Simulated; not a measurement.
**WH2ClOF3: molecular dynamics (part 2 of 2)**

Continued. System: WH2ClOF3. Method: RKS PBE/def2-SVP. It belongs to a series of runs on one base structure; here: dynamics from the start.

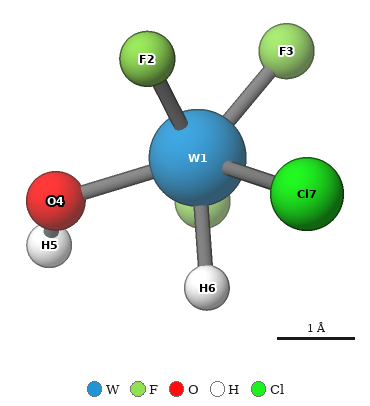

Fig. 1: The geometry at step 50 of the log (ball-and-stick view, seen at a tilt; atoms are numbered from 1 in the order of the input).

Trajectory as extended XYZ (Å, eV, eV/Å), 25 of the 101 frames kept, from step=0 to step=100:
```
8
Properties=species:S:1:pos:R:3:forces:R:3 step=0 time_fs=0.0 energy=-24558.62635 temperature=1000.0
W     0.1569    0.0177    0.0087    0.0106   0.0135   0.0049
F     0.4714    0.3179    1.8323    0.0006  -0.0047   0.0024
F     1.8699   -0.6825   -0.3396   -0.0082   0.0021   0.0002
O    -0.6623    1.7203    0.2173    0.0014  -0.0060  -0.0178
H    -0.9251    2.1960   -0.5973    0.0011  -0.0021   0.0110
H    -1.3333   -0.2912   -0.7350   -0.0033  -0.0007  -0.0045
Cl   -0.5145   -2.1063    0.6547   -0.0012  -0.0042   0.0047
F     0.4327    0.6553   -1.7511   -0.0010   0.0020  -0.0010
8
Properties=species:S:1:pos:R:3:forces:R:3 step=4 time_fs=2.0 energy=-24558.55599 temperature=909.5
W     0.1546    0.0201    0.0097    0.5170  -0.5043  -0.4474
F     0.4862    0.3010    1.8256   -0.0260   0.1467   0.2203
F     1.8801   -0.6867   -0.3235   -0.2842   0.1444  -0.0549
O    -0.6571    1.7025    0.1842    0.4337  -0.7446   2.2972
H    -0.9196    2.1721   -0.5790   -0.6987   1.2610  -2.0231
H    -1.3330   -0.2877   -0.7358   -0.0328  -0.0332  -0.0004
Cl   -0.5146   -2.0996    0.6541   -0.0534  -0.1191   0.0208
F     0.4230    0.6660   -1.7510    0.1445  -0.1509  -0.0125
8
Properties=species:S:1:pos:R:3:forces:R:3 step=8 time_fs=4.0 energy=-24558.40015 temperature=709.7
W     0.1524    0.0225    0.0107    1.0354  -1.1107  -0.8596
F     0.5009    0.2843    1.8194   -0.0425   0.2783   0.4382
F     1.8898   -0.6906   -0.3074   -0.5200   0.2708  -0.1148
O    -0.6509    1.6829    0.1567    0.7580  -1.2481   4.2057
H    -0.9167    2.1529   -0.5683   -1.3496   2.4067  -3.6648
H    -1.3328   -0.2844   -0.7367   -0.0614  -0.0662   0.0016
Cl   -0.5148   -2.0930    0.6535   -0.1071  -0.2366   0.0400
F     0.4136    0.6764   -1.7509    0.2873  -0.2942  -0.0463
8
Properties=species:S:1:pos:R:3:forces:R:3 step=12 time_fs=6.0 energy=-24558.30478 temperature=587.6
W     0.1504    0.0246    0.0115    1.5818  -1.8659  -1.2044
F     0.5156    0.2683    1.8141   -0.0482   0.3790   0.6409
F     1.8984   -0.6940   -0.2916   -0.6985   0.3773  -0.1817
O    -0.6430    1.6606    0.1389    0.4528  -0.5934   4.4886
H    -0.9189    2.1428   -0.5714   -1.4544   2.5700  -3.7105
H    -1.3329   -0.2813   -0.7376   -0.0877  -0.0977  -0.0008
Cl   -0.5151   -2.0867    0.6530   -0.1632  -0.3564   0.0655
F     0.4047    0.6862   -1.7509    0.4174  -0.4129  -0.0976
8
Properties=species:S:1:pos:R:3:forces:R:3 step=17 time_fs=8.5 energy=-24558.28036 temperature=557.2
W     0.1483    0.0266    0.0121    2.2796  -2.9698  -1.5164
F     0.5339    0.2493    1.8093   -0.0507   0.4623   0.8370
F     1.9072   -0.6971   -0.2723   -0.8341   0.4779  -0.2752
O    -0.6320    1.6314    0.1312   -0.8669   1.8881   2.7382
H    -0.9290    2.1432   -0.5940   -0.7281   1.2920  -1.7144
H    -1.3335   -0.2779   -0.7387   -0.1130  -0.1314  -0.0100
Cl   -0.5157   -2.0793    0.6524   -0.2344  -0.5034   0.1051
F     0.3949    0.6973   -1.7512    0.5475  -0.5158  -0.1643
8
Properties=species:S:1:pos:R:3:forces:R:3 step=21 time_fs=10.5 energy=-24558.21072 temperature=469.9
W     0.1472    0.0276    0.0122    2.7385  -3.7269  -1.6571
F     0.5484    0.2351    1.8073   -0.0654   0.5076   0.9142
F     1.9124   -0.6985   -0.2575   -0.8820   0.5290  -0.3555
O    -0.6253    1.6126    0.1328   -1.9962   3.9610   1.1113
H    -0.9405    2.1495   -0.6203   -0.0065   0.0562   0.0653
H    -1.3345   -0.2758   -0.7396   -0.1217  -0.1510  -0.0183
Cl   -0.5165   -2.0740    0.6520   -0.2861  -0.6081   0.1354
F     0.3882    0.7051   -1.7518    0.6193  -0.5678  -0.1953
8
Properties=species:S:1:pos:R:3:forces:R:3 step=25 time_fs=12.5 energy=-24558.11256 temperature=346.3
W     0.1467    0.0278    0.0120    2.9612  -4.0410  -1.6845
F     0.5628    0.2219    1.8071   -0.1060   0.5472   0.8979
F     1.9158   -0.6988   -0.2433   -0.8898   0.5516  -0.4381
O    -0.6233    1.6033    0.1373   -2.6842   5.1865   0.0100
H    -0.9522    2.1562   -0.6466    0.4971  -0.7839   1.2690
H    -1.3359   -0.2743   -0.7406   -0.1153  -0.1623  -0.0225
Cl   -0.5176   -2.0694    0.6518   -0.3260  -0.6907   0.1564
F     0.3827    0.7117   -1.7528    0.6631  -0.6074  -0.1881
8
Properties=species:S:1:pos:R:3:forces:R:3 step=29 time_fs=14.5 energy=-24558.07506 temperature=300.8
W     0.1468    0.0271    0.0114    2.8569  -3.7143  -1.5873
F     0.5770    0.2097    1.8088   -0.1790   0.5891   0.7840
F     1.9173   -0.6981   -0.2300   -0.8673   0.5449  -0.5209
O    -0.6277    1.6062    0.1418   -2.7969   5.3145  -0.5612
H    -0.9620    2.1601   -0.6682    0.7451  -1.1780   1.8777
H    -1.3378   -0.2734   -0.7417   -0.0922  -0.1652  -0.0199
Cl   -0.5190   -2.0655    0.6518   -0.3494  -0.7444   0.1633
F     0.3786    0.7170   -1.7541    0.6828  -0.6467  -0.1358
8
Properties=species:S:1:pos:R:3:forces:R:3 step=33 time_fs=16.5 energy=-24558.13305 temperature=378.8
W     0.1475    0.0257    0.0106    2.4435  -2.7936  -1.3743
F     0.5909    0.1987    1.8121   -0.2818   0.6355   0.5878
F     1.9172   -0.6962   -0.2177   -0.8171   0.5098  -0.6029
O    -0.6388    1.6217    0.1451   -2.4004   4.4796  -0.7225
H    -0.9690    2.1595   -0.6828    0.7819  -1.2140   2.0090
H    -1.3400   -0.2731   -0.7429   -0.0538  -0.1599  -0.0103
Cl   -0.5208   -2.0623    0.6519   -0.3551  -0.7676   0.1555
F     0.3759    0.7211   -1.7558    0.6828  -0.6898  -0.0424
8
Properties=species:S:1:pos:R:3:forces:R:3 step=38 time_fs=19.0 energy=-24558.27286 temperature=566.3
W     0.1491    0.0231    0.0090    1.6642  -1.1990  -0.9932
F     0.6076    0.1868    1.8178   -0.4362   0.6956   0.2714
F     1.9147   -0.6924   -0.2040   -0.7098   0.4298  -0.7030
O    -0.6606    1.6560    0.1469   -1.4265   2.5746  -0.3899
H    -0.9738    2.1523   -0.6905    0.5806  -0.8579   1.5656
H    -1.3431   -0.2736   -0.7444    0.0085  -0.1436   0.0083
Cl   -0.5237   -2.0596    0.6523   -0.3411  -0.7586   0.1292
F     0.3744    0.7243   -1.7579    0.6602  -0.7409   0.1118
8
Properties=species:S:1:pos:R:3:forces:R:3 step=42 time_fs=21.0 energy=-24558.34668 temperature=670.4
W     0.1507    0.0207    0.0076    0.9895   0.0730  -0.6421
F     0.6201    0.1787    1.8231   -0.5636   0.7392   0.0016
F     1.9110   -0.6883   -0.1945   -0.5812   0.3410  -0.7800
O    -0.6822    1.6910    0.1473   -0.4689   0.7892   0.3407
H    -0.9751    2.1428   -0.6899    0.2529  -0.3231   0.7124
H    -1.3456   -0.2746   -0.7456    0.0624  -0.1245   0.0241
Cl   -0.5264   -2.0583    0.6528   -0.3180  -0.7276   0.1007
F     0.3747    0.7251   -1.7595    0.6270  -0.7670   0.2427
8
Properties=species:S:1:pos:R:3:forces:R:3 step=46 time_fs=23.0 energy=-24558.33242 temperature=663.0
W     0.1526    0.0183    0.0059    0.3621   1.1318  -0.2781
F     0.6316    0.1720    1.8284   -0.6812   0.7729  -0.2527
F     1.9061   -0.6835   -0.1865   -0.4104   0.2347  -0.8519
O    -0.7052    1.7283    0.1486    0.4684  -0.8806   1.3850
H    -0.9754    2.1319   -0.6866   -0.1467   0.2948  -0.4705
H    -1.3478   -0.2761   -0.7467    0.1133  -0.1026   0.0371
Cl   -0.5295   -2.0578    0.6534   -0.2886  -0.6819   0.0713
F     0.3763    0.7245   -1.7605    0.5830  -0.7692   0.3598
8
Properties=species:S:1:pos:R:3:forces:R:3 step=50 time_fs=25.0 energy=-24558.24693 temperature=564.0
W     0.1546    0.0161    0.0043   -0.1863   1.9108   0.0877
F     0.6417    0.1669    1.8333   -0.7803   0.7929  -0.4724
F     1.9003   -0.6782   -0.1802   -0.1995   0.1161  -0.9161
O    -0.7272    1.7637    0.1532    1.1953  -2.1247   2.3141
H    -0.9763    2.1220   -0.6851   -0.4622   0.7529  -1.5495
H    -1.3496   -0.2781   -0.7477    0.1565  -0.0801   0.0449
Cl   -0.5329   -2.0580    0.6541   -0.2553  -0.6261   0.0446
F     0.3790    0.7222   -1.7608    0.5317  -0.7417   0.4466
8
Properties=species:S:1:pos:R:3:forces:R:3 step=54 time_fs=27.0 energy=-24558.15752 temperature=458.6
W     0.1566    0.0143    0.0026   -0.6588   2.4302   0.4517
F     0.6503    0.1634    1.8372   -0.8562   0.7974  -0.6468
F     1.8941   -0.6726   -0.1758    0.0422  -0.0095  -0.9696
O    -0.7466    1.7945    0.1634    1.5574  -2.7461   2.4909
H    -0.9788    2.1149   -0.6893   -0.5319   0.8343  -1.8859
H    -1.3509   -0.2803   -0.7485    0.1887  -0.0588   0.0467
Cl   -0.5366   -2.0589    0.6549   -0.2196  -0.5637   0.0224
F     0.3829    0.7184   -1.7602    0.4780  -0.6838   0.4906
8
Properties=species:S:1:pos:R:3:forces:R:3 step=58 time_fs=29.0 energy=-24558.10277 temperature=396.8
W     0.1584    0.0130    0.0010   -1.0679   2.7446   0.8073
F     0.6573    0.1614    1.8399   -0.9076   0.7881  -0.7713
F     1.8879   -0.6670   -0.1732    0.2976  -0.1355  -1.0088
O    -0.7625    1.8190    0.1795    1.5716  -2.8310   1.6649
H    -0.9834    2.1108   -0.7006   -0.3477   0.5697  -1.2238
H    -1.3514   -0.2829   -0.7491    0.2086  -0.0399   0.0430
Cl   -0.5407   -2.0604    0.6556   -0.1813  -0.4962   0.0044
F     0.3878    0.7132   -1.7586    0.4266  -0.5998   0.4844
8
Properties=species:S:1:pos:R:3:forces:R:3 step=63 time_fs=31.5 energy=-24558.04373 temperature=331.4
W     0.1604    0.0122   -0.0008   -1.4982   2.9299   1.2203
F     0.6636    0.1612    1.8410   -0.9387   0.7627  -0.8557
F     1.8810   -0.6603   -0.1729    0.6000  -0.2821  -1.0331
O    -0.7774    1.8405    0.2050    1.3692  -2.6203  -0.1006
H    -0.9910    2.1085   -0.7208    0.0105   0.1037   0.3454
H    -1.3509   -0.2862   -0.7497    0.2161  -0.0201   0.0326
Cl   -0.5460   -2.0632    0.6566   -0.1296  -0.4056  -0.0146
F     0.3953    0.7049   -1.7552    0.3706  -0.4682   0.4057
8
Properties=species:S:1:pos:R:3:forces:R:3 step=67 time_fs=33.5 energy=-24557.97808 temperature=254.7
W     0.1617    0.0122   -0.0020   -1.7686   2.9533   1.5052
F     0.6665    0.1627    1.8400   -0.9393   0.7365  -0.8674
F     1.8767   -0.6554   -0.1750    0.7971  -0.3804  -1.0298
O    -0.7857    1.8507    0.2258    1.2138  -2.4508  -1.3900
H    -0.9972    2.1073   -0.7362    0.2397  -0.1731   1.4968
H    -1.3496   -0.2891   -0.7500    0.2092  -0.0071   0.0218
Cl   -0.5505   -2.0659    0.6574   -0.0852  -0.3287  -0.0292
F     0.4022    0.6970   -1.7515    0.3334  -0.3497   0.2927
8
Properties=species:S:1:pos:R:3:forces:R:3 step=71 time_fs=35.5 energy=-24557.91859 temperature=184.5
W     0.1626    0.0128   -0.0028   -1.9566   2.8815   1.7306
F     0.6675    0.1658    1.8373   -0.9203   0.7093  -0.8307
F     1.8740   -0.6513   -0.1792    0.9291  -0.4529  -1.0042
O    -0.7911    1.8551    0.2436    1.1160  -2.3374  -2.2714
H    -1.0026    2.1054   -0.7462    0.3772  -0.3300   2.2644
H    -1.3474   -0.2920   -0.7503    0.1921   0.0042   0.0099
Cl   -0.5552   -2.0690    0.6582   -0.0388  -0.2490  -0.0440
F     0.4098    0.6883   -1.7472    0.3014  -0.2257   0.1454
8
Properties=species:S:1:pos:R:3:forces:R:3 step=75 time_fs=37.5 energy=-24557.90124 temperature=167.8
W     0.1632    0.0140   -0.0034   -2.0463   2.7188   1.8794
F     0.6667    0.1704    1.8327   -0.8833   0.6833  -0.7461
F     1.8731   -0.6481   -0.1856    0.9796  -0.4932  -0.9548
O    -0.7939    1.8539    0.2562    1.0695  -2.2632  -2.7124
H    -1.0066    2.1022   -0.7476    0.4335  -0.3915   2.6194
H    -1.3445   -0.2950   -0.7505    0.1661   0.0144  -0.0020
Cl   -0.5600   -2.0724    0.6589    0.0085  -0.1676  -0.0590
F     0.4182    0.6791   -1.7425    0.2723  -0.1009  -0.0246
8
Properties=species:S:1:pos:R:3:forces:R:3 step=79 time_fs=39.5 energy=-24557.94759 temperature=234.4
W     0.1633    0.0159   -0.0035   -2.0268   2.4653   1.9353
F     0.6640    0.1765    1.8266   -0.8292   0.6601  -0.6137
F     1.8742   -0.6458   -0.1940    0.9417  -0.4983  -0.8809
O    -0.7941    1.8471    0.2626    1.0633  -2.2098  -2.7332
H    -1.0091    2.0975   -0.7389    0.4196  -0.3755   2.5835
H    -1.3409   -0.2979   -0.7507    0.1324   0.0238  -0.0134
Cl   -0.5648   -2.0761    0.6596    0.0555  -0.0858  -0.0734
F     0.4274    0.6695   -1.7378    0.2435   0.0202  -0.2042
8
Properties=species:S:1:pos:R:3:forces:R:3 step=83 time_fs=41.5 energy=-24558.05347 temperature=382.3
W     0.1630    0.0183   -0.0032   -1.8952   2.1202   1.8833
F     0.6596    0.1841    1.8191   -0.7585   0.6397  -0.4333
F     1.8773   -0.6444   -0.2044    0.8189  -0.4688  -0.7828
O    -0.7917    1.8349    0.2625    1.0993  -2.1766  -2.3219
H    -1.0099    2.0912   -0.7202    0.3294  -0.2750   2.1450
H    -1.3367   -0.3008   -0.7510    0.0925   0.0324  -0.0242
Cl   -0.5697   -2.0799    0.6602    0.1011  -0.0051  -0.0864
F     0.4371    0.6597   -1.7334    0.2125   0.1331  -0.3797
8
Properties=species:S:1:pos:R:3:forces:R:3 step=88 time_fs=44.0 energy=-24558.22054 temperature=622.6
W     0.1620    0.0220   -0.0023   -1.5782   1.5536   1.6499
F     0.6518    0.1956    1.8084   -0.6470   0.6162  -0.1415
F     1.8835   -0.6441   -0.2199    0.5675  -0.3909  -0.6279
O    -0.7848    1.8117    0.2547    1.2274  -2.1916  -1.1419
H    -1.0094    2.0819   -0.6850    0.0719   0.0224   0.9700
H    -1.3308   -0.3043   -0.7515    0.0361   0.0417  -0.0372
Cl   -0.5758   -2.0848    0.6608    0.1549   0.0923  -0.0987
F     0.4502    0.6476   -1.7289    0.1674   0.2563  -0.5727
8
Properties=species:S:1:pos:R:3:forces:R:3 step=92 time_fs=46.0 energy=-24558.32613 temperature=787.9
W     0.1608    0.0254   -0.0011   -1.2087   0.9757   1.3246
F     0.6439    0.2064    1.7992   -0.5390   0.5944   0.1410
F     1.8899   -0.6447   -0.2340    0.3156  -0.3050  -0.4816
O    -0.7759    1.7868    0.2450    1.3975  -2.2527   0.2597
H    -1.0085    2.0743   -0.6516   -0.2714   0.4377  -0.4008
H    -1.3258   -0.3070   -0.7521   -0.0123   0.0474  -0.0476
Cl   -0.5805   -2.0887    0.6612    0.1941   0.1655  -0.1033
F     0.4614    0.6383   -1.7265    0.1242   0.3370  -0.6918
8
Properties=species:S:1:pos:R:3:forces:R:3 step=96 time_fs=48.0 energy=-24558.38367 temperature=897.4
W     0.1594    0.0290    0.0003   -0.7327   0.2496   0.8853
F     0.6347    0.2187    1.7901   -0.4137   0.5628   0.4591
F     1.8971   -0.6459   -0.2495    0.0478  -0.2078  -0.3203
O    -0.7633    1.7558    0.2358    1.5280  -2.2310   1.6391
H    -1.0088    2.0682   -0.6191   -0.6688   0.9411  -1.7321
H    -1.3208   -0.3096   -0.7528   -0.0619   0.0508  -0.0594
Cl   -0.5852   -2.0925    0.6615    0.2287   0.2326  -0.1010
F     0.4730    0.6295   -1.7255    0.0727   0.4019  -0.7708
8
Properties=species:S:1:pos:R:3:forces:R:3 step=100 time_fs=50.0 energy=-24558.42172 temperature=985.2
W     0.1577    0.0328    0.0020   -0.1316  -0.6884   0.3524
F     0.6245    0.2324    1.7818   -0.2714   0.5118   0.7993
F     1.9045   -0.6476   -0.2659   -0.2083  -0.1074  -0.1495
O    -0.7469    1.7188    0.2302    1.3674  -1.7811   2.2655
H    -1.0115    2.0657   -0.5925   -0.9123   1.2669  -2.2997
H    -1.3159   -0.3121   -0.7539   -0.1110   0.0521  -0.0737
Cl   -0.5897   -2.0961    0.6617    0.2572   0.2917  -0.0893
F     0.4850    0.6213   -1.7260    0.0100   0.4545  -0.8050
```

The run was set up as follows.

Input file:
```yaml
crystal:
  periodic: [false, false, false]
  atoms:
    - { symbol: W, position_ang: [0.156931, 0.0177, 0.008668] }
    - { symbol: F, position_ang: [0.471351, 0.317872, 1.832301] }
    - { symbol: F, position_ang: [1.869898, -0.682516, -0.339647] }
    - { symbol: O, position_ang: [-0.662283, 1.720301, 0.217269] }
    - { symbol: H, position_ang: [-0.925139, 2.196015, -0.597277] }
    - { symbol: H, position_ang: [-1.33326, -0.291213, -0.734959] }
    - { symbol: Cl, position_ang: [-0.514539, -2.106348, 0.654743] }
    - { symbol: F, position_ang: [0.432742, 0.655289, -1.751099] }
basis:
  gaussian: { orbitals: def2-SVP }
hamiltonian:
  xc: pbe
md:
  timestep: 0.5
  n_steps: 100
  ensemble: nvt_nose_hoover
  temperature: 1000.0
  initial_velocities: maxwell_boltzmann
  seed: 667339
  nose_hoover: { tau: 50.0, chain_length: 5 }
  masses: [{ species: H, mass: 10.0 }]
```

Launch command:
```bash
dft run input.yaml --threads 2 --pin off --max-ram 3072MiB --backend cpu --events-out ev --progress --plain --runs-dir out
```

Summary:

| quantity | value |
| --- | --- |
| outcome | finished |
| mean temperature over the second half | 462 K |
| trajectory | 100 steps, 50 fs |
| ensemble | nvt_nose_hoover |
| temperature in the input | 1000.0 K |
| time step | 0.5 fs |
| potential energy (last step) | −24558.4218 eV |
| mean-field energy (last step) | −24558.4218 eV |
| largest force (length of the vector) (last step) | 3.190 eV/Å |
| hardware | 2 threads of Arm Neoverse V2, 24 GiB of memory available, shared host |
| wall time | 3.9 min (CPU time 7.6 min) |
| peak memory | 0.18 GiB |

So short a trajectory is not equilibrated. The mean temperature stays far from the 1000 K of the thermostat over the second half: the run isn't equilibrated.
